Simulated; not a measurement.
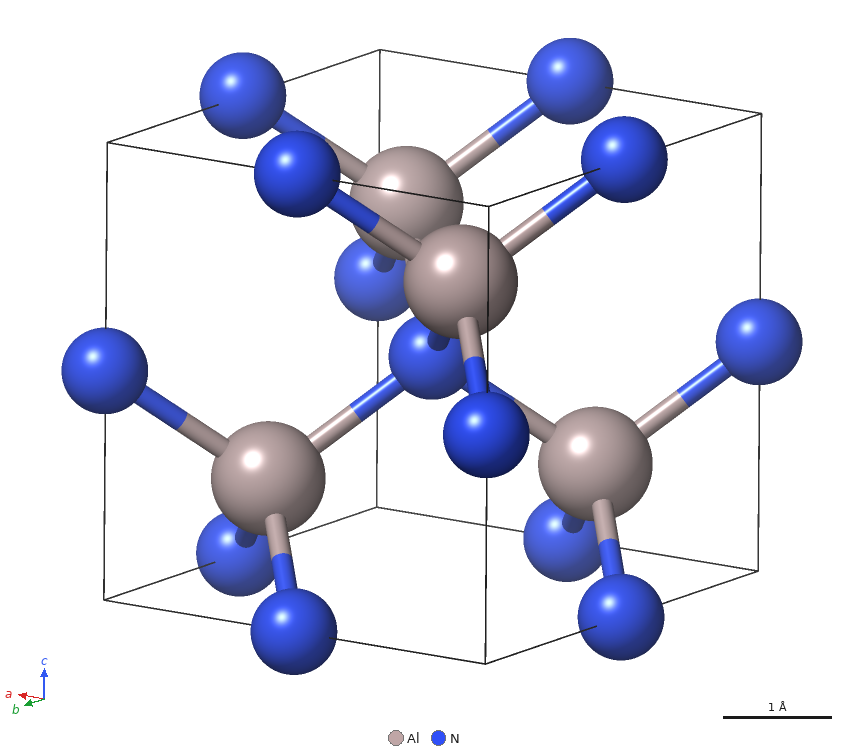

The image is a ball-and-stick drawing of a crystal, viewed from a general direction. Thin lines show the drawn cell (a repeat of the simulation cell), with boundary atoms drawn in all their periodic places.

AlN, a = 4.39 Å, b = 4.39 Å, c = 4.39 Å, α = 90.50°, β = 90.50°, γ = 90.50°.

Calculation details: DFT, r2SCAN, plane waves, PAW; a 500 eV plane-wave basis, k-points about 0.31 Å⁻¹ apart, no spin polarisation.

> What does the calculation say: metal or gapped?

An insulator at this level, with a gap of 3.85 eV, indirect; the smallest direct gap is 4.61 eV.

> What is the mean of the ε∞ tensor's diagonal?

ε∞ averages 4.3.

The model was built from a structure type filled with these elements by a generator (whether the compound takes this form wasn't checked). The cell was then strained or its atoms displaced on purpose. A calculation with the program used it as input.

Cost: the run behind this (2 atoms in its input) took 14 s on 2 threads of AMD EPYC 7R13 (Zen 3), with a peak memory of 0.71 GiB. The host was shared, and the program was a development build.
